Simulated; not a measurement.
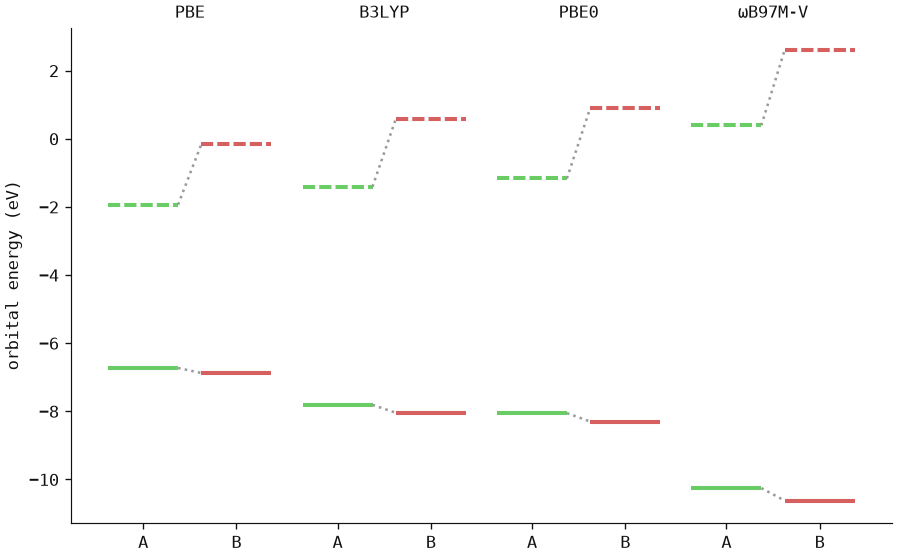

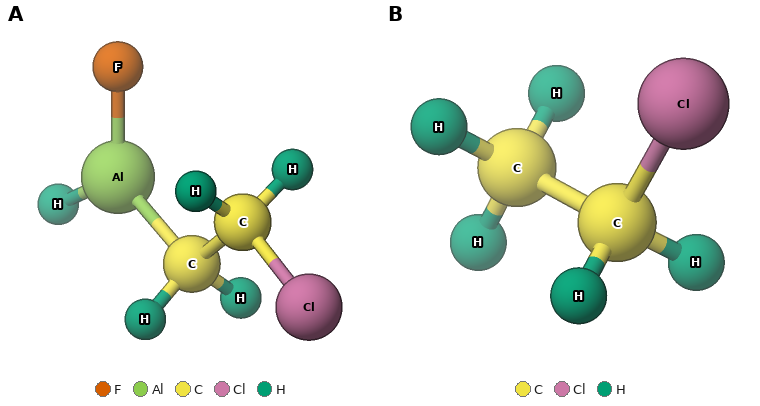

One change: A, C₂H₅AlClF (SMILES [F][AlH][CH2]CCl), becomes B, C₂H₅Cl (SMILES CCCl). AlHF (bound through Al) on C is replaced by H. HOMO (solid) and LUMO (dashed) computed in def2-TZVPP at PBE0-D4/def2-TZVP geometries, both minima by their frequencies, gas phase. Empty levels above zero depend strongly on the basis.

**What does the change do to HOMO and LUMO?**

PBE: the HOMO falls by 0.15 eV, the LUMO rises by 1.78 eV, and the separation goes from 4.79 to 6.72 eV. B3LYP: the HOMO falls by 0.23 eV, the LUMO rises by 1.99 eV, and the separation goes from 6.41 to 8.63 eV. PBE0: the HOMO falls by 0.25 eV, the LUMO rises by 2.07 eV, and the separation goes from 6.89 to 9.21 eV. ωB97M-V: the HOMO falls by 0.37 eV, the LUMO rises by 2.21 eV, and the separation goes from 10.65 to 13.23 eV.

**Do the functionals agree on the effect?**

They agree on the direction for both levels; the HOMO shift lies between −0.37 and −0.15 eV and the LUMO shift between 1.78 and 2.21 eV, while the separations themselves differ by up to 6.5 eV between functionals.

Caveats: one conformer of each flexible molecule.
